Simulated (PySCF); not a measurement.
C$_{3}$H$_{8}$ClNSi$_{2}$ (SMILES N#C[SiH2][SiH2]CCCl)

Input

```
{"job": {"kind": "nmr", "xc": "PBE0", "basis": "pcSseg-1"}, "charge": 0, "multiplicity": 1}
N      2.134025     0.933004    -2.170540
C      2.011677     0.985361    -1.032112
Si     1.755490     0.978775     0.819567
Si     0.227222    -0.706290     1.267764
C     -0.845773    -1.059595    -0.279535
C     -1.961735    -0.053466    -0.453997
Cl    -1.323900     1.614915    -0.390693
H      1.381447     2.355212     1.149365
H      3.101492     0.724076     1.352500
H     -0.688239    -0.394875     2.373597
H      0.878136    -1.981120     1.604989
H     -0.215286    -1.055332    -1.170423
H     -1.300178    -2.049537    -0.220642
H     -2.465364    -0.153989    -1.416220
H     -2.693428    -0.129149     0.350189
```

Run with:

```sh
OMP_NUM_THREADS=1 python probes_run.py task.json out
```

Geometry: GFN2-xTB.

Level of theory: PBE0/pcSseg-1, SCF density, gas phase, non-relativistic (PySCF).

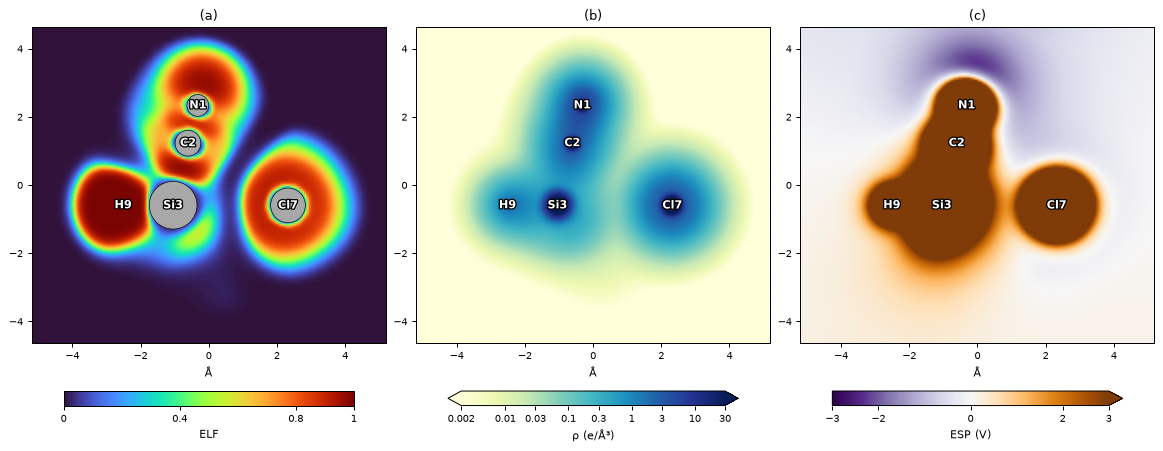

Figure 1. (a) ELF; (b) total electron density; (c) electrostatic potential on the plane of atoms C2, Si3 and H9. Grey discs cover the atomic cores in the ELF map.

**Read the bonding off the picture.**

- The plane passes through N, C, Si, Cl and H nuclei.
- C–N (1.15 Å): the density is about 3.6 e/Å³ at the midpoint; the ELF peaks at about 0.85 between the atoms (a short, multiple covalent bond).
- C–Si (1.87 Å): ρ is about 0.88 e/Å³ halfway; the ELF peaks at about 1 between the atoms: a shared electron pair.
- The ELF also peaks beside Cl7 and N1, away from the bonds: lone-pair regions.
- In this plane, outside the dense part of the molecule, the potential is most negative (−2.3 V) near N1.

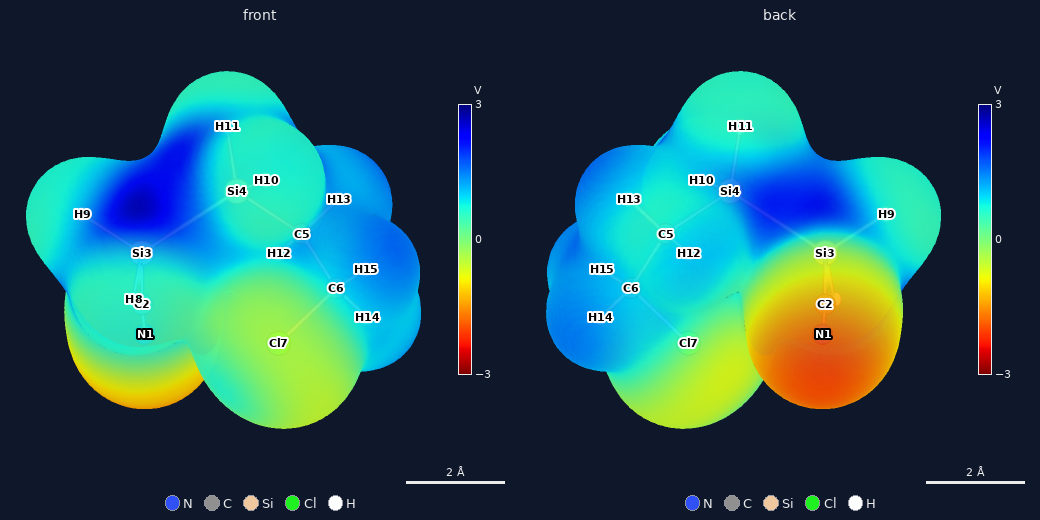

Figure 2. The electrostatic potential painted on the density surface at 0.004 e/bohr³, seen from the front and from behind; the colour scale runs from red (negative) to blue (positive).

**Where is the surface potential most negative and most positive?**

The most negative region (about −2.1 V, or −48 kcal/mol for a unit charge) lies over N1, the most positive (about +2.5 V, or +58 kcal/mol for a unit charge) over Si3. Cl7 shows a σ-hole: about +0.7 V, or +16 kcal/mol for a unit charge at the tip opposite its bond, against about −0.3 V on its flanks. N1 is a likely acceptor of a hydrogen bond.

Cost: the PBE0/pcSseg-1 NMR shielding run behind this (15 atoms in its input) needed 41 s of wall time on one thread of Arm Neoverse V1, with a peak memory of 0.82 GiB. The host was shared with other jobs, which can slow a run.
